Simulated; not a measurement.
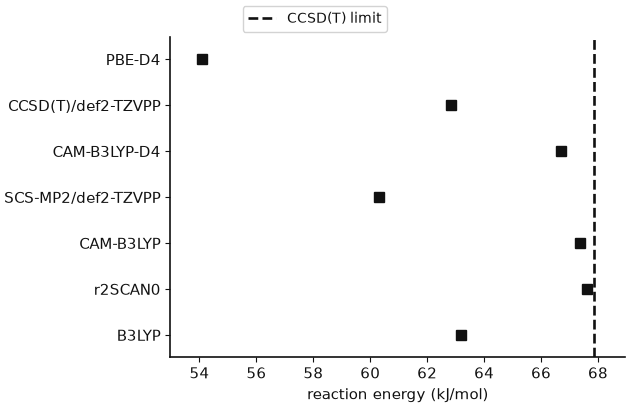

Electronic reaction energy of CH₄ClFOSn ([CH3][Sn]([OH])([F])[Cl]) + CdBr₂ ([Br][Cd][Br]) → SnHOBrClF ([OH][Sn]([F])([Cl])[Br]) + CH₃BrCd ([CH3][Cd][Br]) (SMILES in brackets) at several levels (functionals in def2-TZVPP unless a basis is named), isolated molecules at PBE0-D4 triple-zeta geometries, minima by their frequencies, no zero-point or thermal terms. The line is frozen-core CCSD(T) at the basis limit (MP2 extrapolated from triple and quadruple zeta, plus CCSD(T) less MP2 in a smaller set). No dispersion term is added to CAM-B3LYP, r2SCAN0 and B3LYP. The distance of CCSD(T)/def2-TZVPP and SCS-MP2/def2-TZVPP to the limit includes basis error. Core potentials past Kr. The limit lies 5.0 kJ/mol from CCSD(T)/def2-TZVPP, so the line itself is uncertain by a part of that.

### What do zero-point energy and temperature add?

Zero-point change −2.2 kJ/mol; at 298.15 K and 1 bar the CCSD(T) limit plus thermal terms gives an enthalpy of reaction of 65.2 and a free energy of 63.5 kJ/mol (harmonic PBE0-D4 modes, ideal gas).

### Give the values.

| level | kJ/mol | less CCSD(T) limit |
| --- | --- | --- |
| PBE-D4 | 54.1 | −13.8 |
| CCSD(T)/def2-TZVPP | 62.8 | −5.0 |
| CAM-B3LYP-D4 | 66.7 | −1.2 |
| SCS-MP2/def2-TZVPP | 60.3 | −7.5 |
| CAM-B3LYP | 67.4 | −0.5 |
| r2SCAN0 | 67.6 | −0.2 |
| B3LYP | 63.2 | −4.6 |
| CCSD(T) limit | 67.8 | 0.0 |

Known limits of this run: no scalar relativity up to krypton; outer-core shells are correlated without core-valence functions, which makes the correlated values less sure; spin-orbit coupling is left out, and with Sn it can shift these values.
